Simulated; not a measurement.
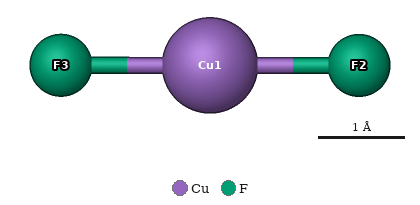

The input geometry (ball-and-stick view, seen on its broad side; atoms are numbered from 1 in the order of the input). Sticks mark near contacts. Bond lengths as drawn: Cu–F 1.74 Å.

# CuF2: single-point calculation

The run: single-point calculation of CuF2, multiplicity 2. Method and program: UKS B2PLYP/cc-pVDZ.

The geometry comes from this level: PBE-D4/def2-TZVP.

**Input**
```yaml
crystal:
  periodic: [false, false, false]
  atoms:
    - {symbol: Cu, position_ang: [0.000108, 0.000063, 0.000001]}
    - {symbol: F, position_ang: [-0.016892, -0.020850, 1.737478]}
    - {symbol: F, position_ang: [0.016784, 0.020787, -1.737480]}
basis:
  gaussian: {orbitals: cc-pVDZ}
magnetization: {spin_polarized: true, initial_magnetization: 1}
hamiltonian: {xc: {name: B2PLYP}, dispersion: d4}
correlation: {electrons: all}
accuracy: high
scf: {omitted_lower_state_checks: [starts]}
```

Launched with:
```bash
dft run in.yaml --threads 4 --pin off --events-out ev --progress --plain --max-ram 3916MiB
```

**Output**
```
Error: invalid value for `hamiltonian.dispersion`: no damping is tabulated for this functional; type it, or the functional that lends it
```

**Outcome**

| quantity | value |
| --- | --- |
| outcome | refused by the program |
| hardware | 4 threads of Arm Neoverse V1, 95 GiB of memory available, shared host |

**What went wrong**

The input was spoiled on purpose: damping. The program refused the input: “invalid value for `hamiltonian.dispersion`: no damping is tabulated for this functional; type it, or the functional that lends it”

The run behind this (3 atoms in its input) lasted 0.05 s of wall time on 4 threads of Arm Neoverse V1. The machine was shared with other jobs. The program was a development build.
